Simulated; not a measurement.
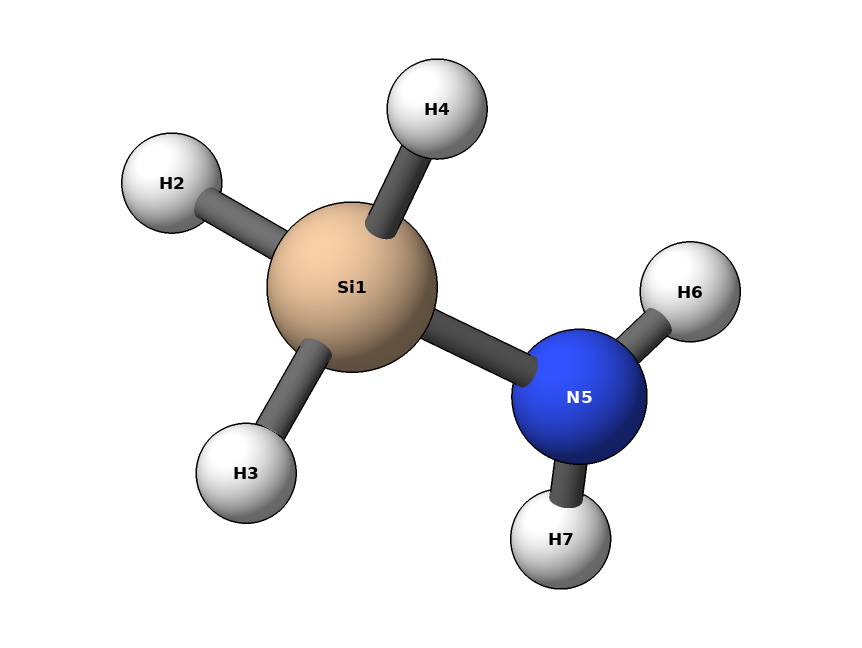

The questions are on Mulliken charges. Computed geometry: PBE0-D4/def2-TZVP optimisation. Properties computed with RKS PBE0-D4/def2-TZVP.

Q: Which atom carries the highest charge (most positive or least negative)?

A: Si1 (0.28 e).

Q: And the lowest?

A: N5 (−0.63 e).

List the Mulliken charges.

```
atom  value (e)
 Si1       0.28
  H2      −0.05
  H3      −0.03
  H4      −0.03
  N5      −0.63
  H6       0.24
  H7       0.24
```

Mulliken values depend strongly on the basis set and can even reverse the polarity of a bond.

Run time: the PBE0-D4/def2-TZVP relaxation behind this (7 atoms in its input) needed 3.1 s of wall time on 8 threads of Arm Neoverse V2. The host was shared, and the program was a development build.
